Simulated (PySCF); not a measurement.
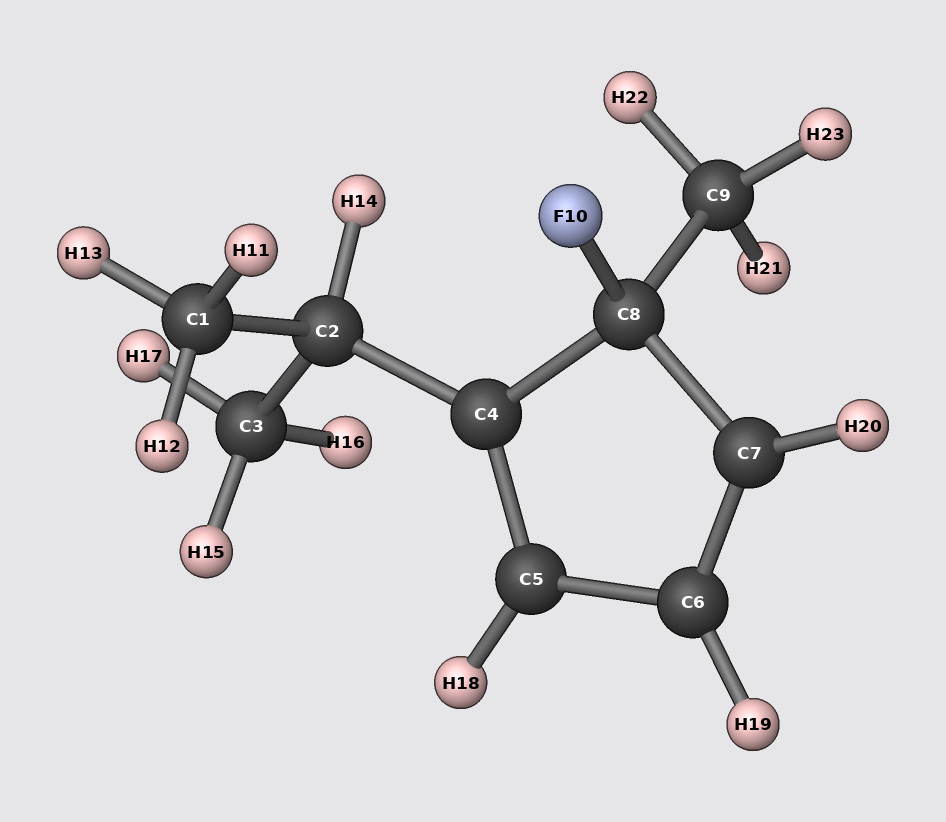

The questions are on isotropic NMR shieldings of the C atoms. Computed geometry: GFN2-xTB optimisation. No frequency run is at hand to confirm it as a minimum. Level of theory: GIAO PBE0/pcSseg-1 NMR shielding, non-relativistic, gas phase (PySCF 2.14.0).

### Which C atom is the most shielded (lowest chemical shift)?

C3 (163.3 ppm).

### Which C atom is the least shielded (highest chemical shift)?

C4 (15.4 ppm).

### How wide is the range of C shifts?

147.9 ppm.

Give the isotropic NMR shieldings of the C atoms atom by atom.

```csv
atom,σ (ppm)
C1,161.0
C2,156.3
C3,163.3
C4,15.4
C5,58.4
C6,48.1
C7,39.8
C8,79.9
C9,162.9
```

Time and hardware: the PBE0/pcSseg-1 NMR shielding run behind this (23 atoms in its input) took 51 s of wall time on one thread of Arm Neoverse V2, with a peak memory of 1.1 GiB. The host was shared with other jobs.
